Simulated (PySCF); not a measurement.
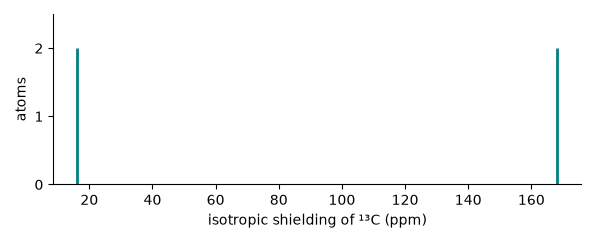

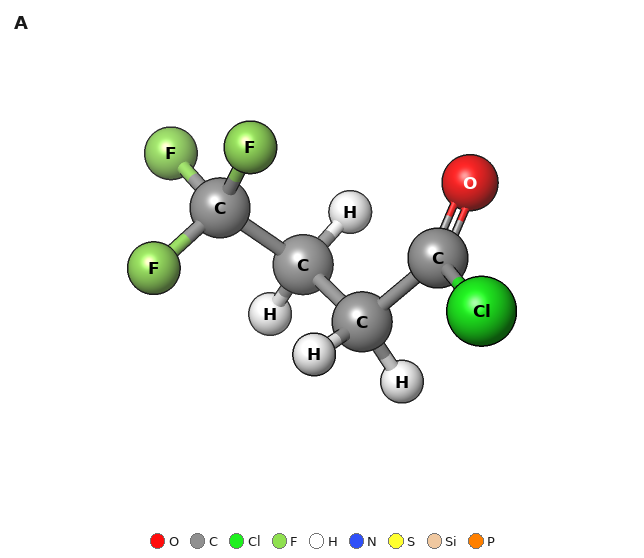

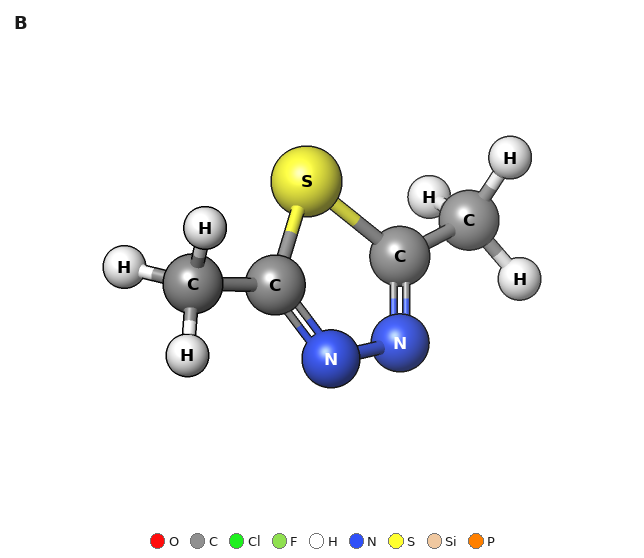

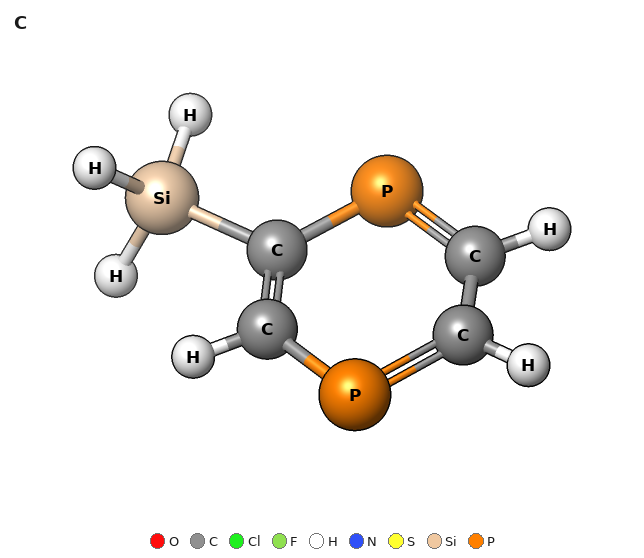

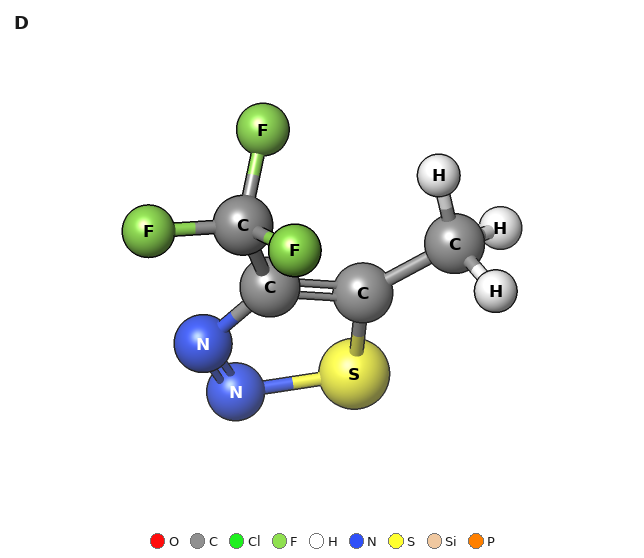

The sticks are computed shieldings of one of the molecules, for one fixed geometry (GFN2-xTB) with near-equal lines merged to their mean. Low shielding means a high chemical shift. Method: GIAO PBE0/pcSseg-1 NMR shielding, non-relativistic, gas phase (PySCF 2.14.0).

Match the spectrum to a structure.

B, `Cc1nnc(C)s1`. Its 4 C atoms give lines at 16.2 (2 atoms), 168.2 (2 atoms) ppm.

The geometry is semi-empirical. Around P, Si such bond lengths and angles can be off by a tenth of an ångström or more and by several degrees, and values that hang on the shape move with them.

Time and hardware: 4 timed runs behind this (PBE0/pcSseg-1 NMR shielding; inputs of 13 atoms) needed 50 to 86 s of wall time each, on one thread (processor not recorded).
